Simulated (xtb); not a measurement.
**C2H10GeSi2 (SMILES C=C[SiH2][SiH2][GeH3]) at GFN2-xTB**

What is the vertical ionisation energy of C2H10GeSi2 at GFN2-xTB? 

The calculation is run with xtb 6.7.1.

15 further runs of the same task are left out: 15 set aside as unsound or not needed.

### 1 The structure to begin with

The species is C2H10GeSi2 (15 atoms), meant as a singlet with charge 0. As SMILES, `C=C[SiH2][SiH2][GeH3]`. Geometry: a GFN2-xTB relaxation, a rough one for these elements and not checked as a minimum. This is one conformer, not always the lowest.

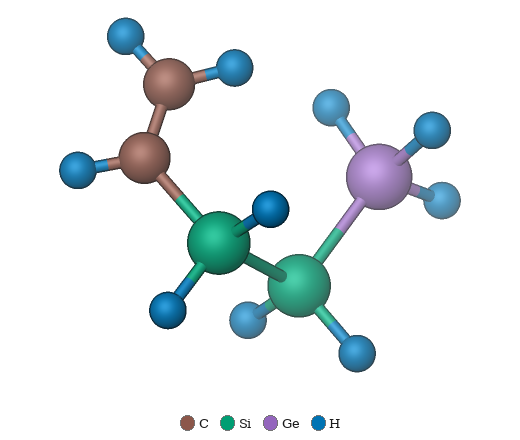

The structure, seen from a chosen angle (carbon brown, silicon teal, germanium purple, hydrogen blue).

### 2 Energy and gradient at GFN2-xTB

The input, .CHRG:

```
0
```

The input, .UHF:

```
0
```

The input, start.xyz:

```xyz
15

C     -0.50434     1.28416     1.78894
C      0.14683     0.16659     2.07061
Si     1.33543    -0.68390     0.87733
Si     0.17177    -1.35998    -1.01677
Ge    -0.81999     0.43071    -2.15219
H     -1.18756     1.75323     2.48139
H     -0.37821     1.79165     0.84284
H     -0.02083    -0.29379     3.03727
H      1.96263    -1.79512     1.60654
H      2.41004     0.26845     0.55530
H     -0.89670    -2.32076    -0.70764
H      1.04049    -2.05896    -1.97436
H      0.11518     1.56133    -2.48362
H     -1.43464     0.12567    -3.48967
H     -1.94011     1.13074    -1.43597
```

Run with:

```sh
$ xtb --json --grad -- start.xyz > out.txt
```

The log of the run, shortened:

```text
* xtb version 6.7.1
[...]
          :  # basis functions                  48          :
[...]
          :  # electrons                        30          :
[...]
          :  Hamiltonian                  GFN2-xTB          :
[...]
          :  net charge                          0          :
          :  unpaired electrons                  0          :
[...]
   *** convergence criteria satisfied after 13 iterations ***
[...]
         ::                     SUMMARY                     ::
         :::::::::::::::::::::::::::::::::::::::::::::::::::::
         :: total energy             -14.701982838604 Eh    ::
         :: gradient norm              0.000756486056 Eh/a0 ::
         :: HOMO-LUMO gap              3.461633704137 eV    ::
         ::.................................................::
         :: SCC energy               -14.885499489751 Eh    ::
         :: -> isotropic ES            0.019990711609 Eh    ::
         :: -> anisotropic ES          0.001521631797 Eh    ::
         :: -> anisotropic XC          0.010207897152 Eh    ::
         :: -> dispersion             -0.011566033264 Eh    ::
         :: repulsion energy           0.183516651147 Eh    ::
         :: add. restraining           0.000000000000 Eh    ::
         :: total charge               0.000000000000 e     ::
         :::::::::::::::::::::::::::::::::::::::::::::::::::::
[...]
        15        2.0000           -0.3663897              -9.9700 (HOMO)
        16                         -0.2391770              -6.5083 (LUMO)
[...]
     #   Z          covCN         q      C6AA      α(0)
     1   6 C        2.851    -0.077    29.928     8.966
     2   6 C        2.783    -0.139    31.540     9.199
     3  14 Si       3.667     0.375   100.514    19.214
     4  14 Si       3.707     0.354   100.800    19.226
     5  32 Ge       3.746     0.025   171.378    23.500
     6   1 H        0.926     0.033     2.540     2.492
     7   1 H        0.926     0.030     2.584     2.514
     8   1 H        0.925     0.026     2.647     2.544
     9   1 H        0.917    -0.113     6.053     3.848
    10   1 H        0.916    -0.099     5.514     3.673
    11   1 H        0.917    -0.111     5.967     3.821
    12   1 H        0.917    -0.116     6.153     3.880
    13   1 H        0.937    -0.071     4.636     3.366
    14   1 H        0.937    -0.054     4.185     3.198
[...]
     #   Z sym  total        # sym  WBO       # sym  WBO       # sym  WBO
 ---------------------------------------------------------------------------
     1   6 C    3.992 --     2 C    1.994     6 H    0.973     7 H    0.971
     2   6 C    3.968 --     1 C    1.994     8 H    0.974     3 Si   0.909
     3  14 Si   3.661 --     2 C    0.909     9 H    0.889    10 H    0.886
                             4 Si   0.824
     4  14 Si   3.615 --    12 H    0.880    11 H    0.880     3 Si   0.824
                             5 Ge   0.768
     5  32 Ge   3.585 --    13 H    0.886    15 H    0.885    14 H    0.883
                             4 Si   0.768
     6   1 H    0.999 --     1 C    0.973
     7   1 H    0.999 --     1 C    0.971
     8   1 H    0.998 --     2 C    0.974
     9   1 H    0.986 --     3 Si   0.889
    10   1 H    0.990 --     3 Si   0.886
[...]
molecular dipole:
                 x           y           z       tot (Debye)
 q only:        0.418      -0.495       0.381
   full:        0.216      -0.370       0.434       1.549
molecular quadrupole (traceless):
[...]
          | TOTAL ENERGY              -14.701982838604 Eh   |
          | GRADIENT NORM               0.000756486056 Eh/α |
          | HOMO-LUMO GAP               3.461633704137 eV   |
           -------------------------------------------------
[...]
```

Standard error:

```text
normal termination of xtb
```

Wall time 0.05 s (1 thread of Intel Xeon 6975P-C (Granite Rapids), shared host).

### 3 The doublet cation, same level

The input, mol.xyz:

```xyz
15
C2H10GeSi2
C     -0.504340     1.284160     1.788940
C      0.146830     0.166590     2.070610
Si     1.335430    -0.683900     0.877330
Si     0.171770    -1.359980    -1.016770
Ge    -0.819990     0.430710    -2.152190
H     -1.187560     1.753230     2.481390
H     -0.378210     1.791650     0.842840
H     -0.020830    -0.293790     3.037270
H      1.962630    -1.795120     1.606540
H      2.410040     0.268450     0.555300
H     -0.896700    -2.320760    -0.707640
H      1.040490    -2.058960    -1.974360
H      0.115180     1.561330    -2.483620
H     -1.434640     0.125670    -3.489670
H     -1.940110     1.130740    -1.435970
```

Run with:

```sh
$ xtb mol.xyz --chrg 1 -u 1 --gfn2 --grad --json -P 1 > xtb.out 2> xtb.err
```

The log of the run, shortened:

```text
* xtb version 6.7.1
[...]
          :  # basis functions                  48          :
[...]
          :  # electrons                        29          :
[...]
          :  Hamiltonian                  GFN2-xTB          :
[...]
          :  net charge                          1          :
          :  unpaired electrons                  1          :
[...]
   *** convergence criteria satisfied after 18 iterations ***
[...]
         ::                     SUMMARY                     ::
         :::::::::::::::::::::::::::::::::::::::::::::::::::::
         :: total energy             -14.246163991902 Eh    ::
         :: gradient norm              0.058776939121 Eh/a0 ::
         :: HOMO-LUMO gap              3.553775429090 eV    ::
         ::.................................................::
         :: SCC energy               -14.429680643049 Eh    ::
         :: -> isotropic ES            0.104728583013 Eh    ::
         :: -> anisotropic ES         -0.009265100472 Eh    ::
         :: -> anisotropic XC          0.009056784033 Eh    ::
         :: -> dispersion             -0.009723405449 Eh    ::
         :: repulsion energy           0.183516651147 Eh    ::
         :: add. restraining           0.000000000000 Eh    ::
         :: total charge               1.000000000000 e     ::
         :::::::::::::::::::::::::::::::::::::::::::::::::::::
[...]
        15        1.0000           -0.5450794             -14.8324 (HOMO)
        16                         -0.4144806             -11.2786 (LUMO)
[...]
molecular dipole:
                 x           y           z       tot (Debye)
 q only:        0.616      -0.956      -0.158
   full:        0.529      -1.159      -0.295       3.325
molecular quadrupole (traceless):
[...]
          | TOTAL ENERGY              -14.246163991902 Eh   |
          | GRADIENT NORM               0.058776939121 Eh/α |
          | HOMO-LUMO GAP               3.553775429090 eV   |
           -------------------------------------------------
[...]
```

Standard error:

```text
normal termination of xtb
```

It took 0.046 s on 1 thread of Intel Xeon 6975P-C (Granite Rapids), shared host.

### 4 Results

Level: GFN2-xTB.

| quantity | value |
| --- | --- |
| singlet C2H10GeSi2: total energy | -14.70198 Eh |
| singlet C2H10GeSi2: dipole moment | 1.55 D |
| singlet C2H10GeSi2: HOMO energy | -9.97 eV |
| singlet C2H10GeSi2: LUMO energy | -6.51 eV |
| singlet C2H10GeSi2: HOMO–LUMO gap | 3.46 eV |
| singlet C2H10GeSi2: dispersion energy | -30.37 kJ/mol |
| singlet C2H10GeSi2: largest force on an atom | 0.022 eV/Å |
| singlet C2H10GeSi2: mean polarisability (D4 model) | 112.7 bohr³ |
| doublet cation: total energy | -14.24616 Eh |
| doublet cation: HOMO energy (partly filled) | -14.83 eV |
| doublet cation: LUMO energy | -11.28 eV |
| doublet cation: dispersion energy | -25.53 kJ/mol |
| doublet cation: largest force on an atom | 2.012 eV/Å |
| doublet cation: mean polarisability (D4 model) | 105.6 bohr³ |
| vertical ionisation energy (to the doublet cation) | 12.403 eV |

In words: Removing an electron at fixed nuclei costs 12.40 eV (1197 kJ/mol). xTB total energies overstate such differences by several eV unless an empirical shift is taken off; none is applied here. Mulliken charges (singlet C2H10GeSi2) run from -0.14 on C2 to +0.38 on Si3. Mulliken charges (doublet cation) run from -0.13 on C2 to +0.47 on Si4.
